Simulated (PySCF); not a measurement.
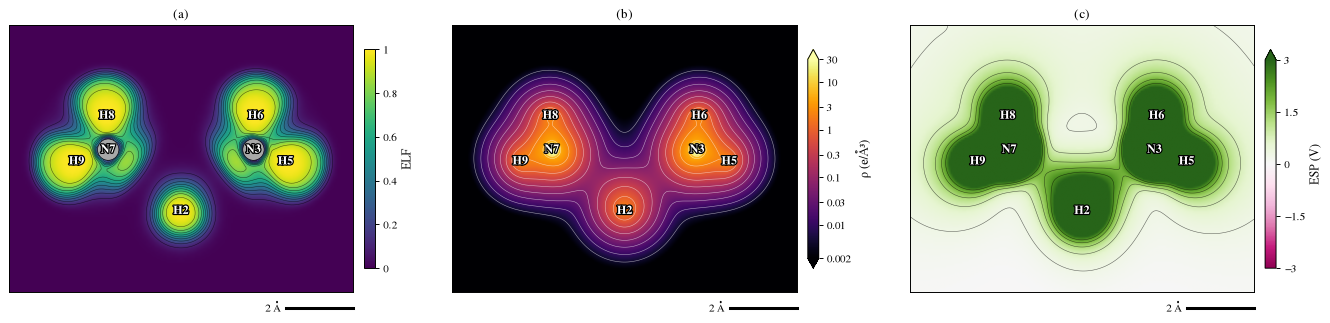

Cl···NH$_{4}$···NH$_{3}$···NH$_{3}$. (a) electron localisation function; (b) electron density; (c) molecular electrostatic potential on the plane of atoms H8, N7 and H9. Grey discs cover the atomic cores in the ELF map.

Geometry: PBE0-D3(BJ)/def2-SVPD.

Level of theory: wB97M-D3(BJ)/def2-TZVPD, SCF density, gas phase (PySCF).

The calculation's input:

```
{"job": {"kind": "inter", "xc": "wB97M-D3(BJ)", "basis": "def2-TZVPD", "pairs": true}, "charge": 0, "multiplicity": 1, "parts": [{"atoms": "0-1", "charge": 0, "multiplicity": 1}, {"atoms": "2-5", "charge": 0, "multiplicity": 1}, {"atoms": "6-9", "charge": 0, "multiplicity": 1}, {"atoms": "10-13", "charge": 0, "multiplicity": 1}]}
Cl    -0.238901     0.296649     1.021201
H     -0.947161    -0.253258    -0.716328
N      0.598080    -2.615443    -0.354118
H      0.526029    -1.871479     0.354602
H      0.160471    -3.446058     0.035133
H      1.584484    -2.826483    -0.476216
N      1.041964     1.448381    -1.824648
H      2.039363     1.338257    -1.984277
H      0.800457     2.400942    -2.083622
H      0.878058     1.355072    -0.812069
N     -0.804200    -0.629766    -1.709397
H     -1.663156    -0.725404    -2.242279
H     -0.135666     0.076655    -2.111241
H     -0.316121    -1.543409    -1.525945
```

Run with:

```sh
OMP_NUM_THREADS=1 python cluster_run.py task.json out
```

Question: What does the map show?

Answer:
- The plane passes through H and N nuclei.
- N–H (1.02 Å): the density is about 2.8 e/Å³ at the midpoint; the ELF climbs to about 1 towards the hydrogen, as it does in any bond to H (a covalent bond by its length).
- The potential has no marked negative region in this plane.

The PySCF run behind this (14 atoms in its input) took 2.5 min on one thread of Intel Xeon 6975P-C, with a peak memory of 0.86 GiB. The host was shared with other jobs.
